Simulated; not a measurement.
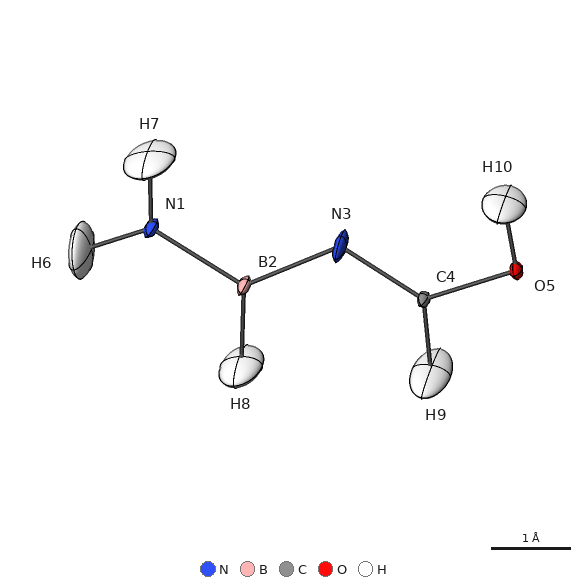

Displacement ellipsoids at the 50 % level, from the internal vibrations of the free molecule (harmonic, no overall translation or rotation; no half-axis is drawn under 0.075 Å). Vibrations computed with RKS PBE0-D4/def2-TZVP. Temperature: 600 K.

Which atom has the largest mean-square displacement?

H9, with U_eq = 0.0606 Å².

Does H9 move more along its bond or across it?

Across it: the root-mean-square amplitude is 0.086 Å along the bond and up to 0.386 Å across, since bending and torsion are softer than stretching.

List U_eq and the three principal root-mean-square amplitudes for each kind of atom.

| atom | U_eq (Å²) | rms amplitudes (Å) |
| --- | --- | --- |
| N1 | 0.0073 | 0.043, 0.072, 0.122 |
| B2 | 0.0073 | 0.042, 0.069, 0.124 |
| N3 | 0.0182 | 0.035, 0.097, 0.210 |
| C4 | 0.0048 | 0.036, 0.055, 0.101 |
| O5 | 0.0052 | 0.040, 0.072, 0.093 |
| H6 | 0.0491 | 0.084, 0.202, 0.316 |
| H7 | 0.0471 | 0.082, 0.214, 0.298 |
| H8 | 0.0458 | 0.095, 0.178, 0.311 |
| H9 | 0.0606 | 0.082, 0.161, 0.386 |
| H10 | 0.0394 | 0.082, 0.179, 0.282 |

The PBE0-D4/def2-TZVP vibrational analysis behind this (10 atoms in its input) took 2.7 min of wall time on 2 threads of Arm Neoverse V1. Launch command: `dft run in.yaml --threads 2 --pin off --events-out ev --progress --plain --max-ram 4352MiB`. The host was shared, so the time is rough. The program was a development build.
